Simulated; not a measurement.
# The band structure of AlCl₃ monolayer

AlCl₃ monolayer, with a = 5.951 Å in the plane. These bands were calculated with the PBE functional (a plane-wave cutoff of 420 eV and 12 × 12 × 1 k-points). Zero is the top of the valence band.

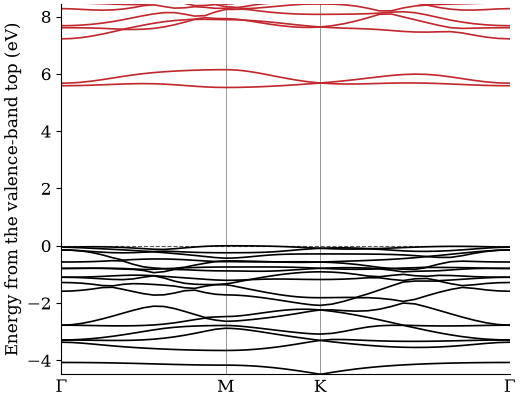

Both band edges lie at M on this path. The gap is 5.53 eV and direct on this path, to within 0.01 eV. The top valence bands (16 of them) reach down to −3.7 eV. Gaps from PBE tend to fall short of measured ones, often by a third or more.

| point | highest filled (eV) | lowest empty (eV) | difference (eV) |
| --- | --- | --- | --- |
| Γ | −0.05 | 5.59 | 5.63 |
| M | 0.00 | 5.53 | 5.53 |
| K | −0.09 | 5.68 | 5.77 |

Measured cost: 61 s on 2 threads of Arm Neoverse V2, shared host (SCF, bands and DOS, PBE-D3(BJ), AlCl3, 8 atoms, k-mesh 12×12×1, cutoff 420 eV).
